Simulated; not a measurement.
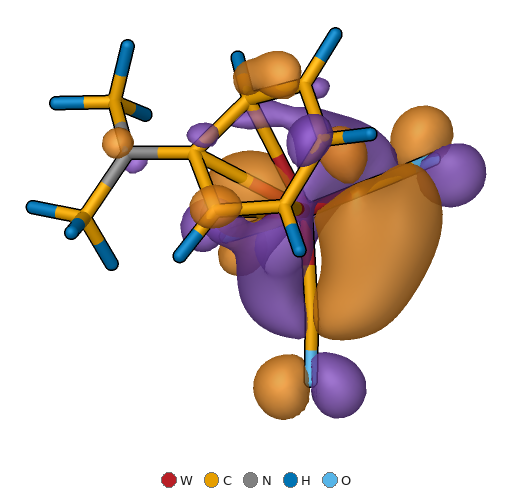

*C$_{11}$H$_{11}$NO$_{3}$W (triplet). The LUMO (β) at ±0.08 Å⁻³ᐟ² (orange and purple are the two phases), seen at a tilt.*

Geometry: PBE-D4/def2-SVP; core potentials replace the inner electrons of W.

Method: UKS PBE0-D4/def2-TZVP.

```xyz
27

W    -0.7477   -0.8476   -1.1818
C     0.1196    0.1961    0.8944
N     0.9842    1.2592    0.9838
C     2.4157    1.0455    0.8326
C     0.4788    2.5980    0.7246
C     0.5920   -1.1740    0.7754
C    -0.2907   -2.2761    1.1740
C    -1.6631   -2.0857    1.0783
C    -2.1721   -0.7864    0.7307
C    -1.2954    0.3793    0.7432
H     2.7647    0.2375    1.5045
H     2.7035    0.7869   -0.2125
H     2.9487    1.9709    1.1195
H     1.2931    3.3296    0.8747
H    -0.3406    2.8581    1.4244
H     0.0967    2.7042   -0.3180
H     1.6697   -1.3666    0.7392
H     0.1401   -3.2655    1.3777
H    -2.3645   -2.9188    1.2371
H    -3.2538   -0.6243    0.6365
H    -1.7417    1.3796    0.7358
C     0.5844    0.1993   -2.1818
O     1.3593    0.8923   -2.7309
C    -1.9481    0.1785   -2.4085
O    -2.5860    0.8569   -3.1192
C    -0.0910   -2.3470   -2.3676
O     0.3442   -3.1800   -3.0663
```

### Describe this orbital and give its energy.

Its weight (Hirshfeld) is mainly on W1 (about 45 %), C26 (about 10 %), C24 (about 10 %), O27 (about 5 %) and O25 (about 5 %). Its energy is −3.48 eV.

Cost: the PBE0-D4/def2-TZVP single point behind this (27 atoms in its input) took 5.5 s on one NVIDIA H100 GPU, with 2 threads of AMD EPYC 7R13. The command was `dft run in.yaml --threads 2 --pin off --events-out ev --progress --plain --max-ram 22528MiB --backend cuda --devices 0, --max-vram 18GiB`. The host and GPU were shared with other jobs. The program was a development build.
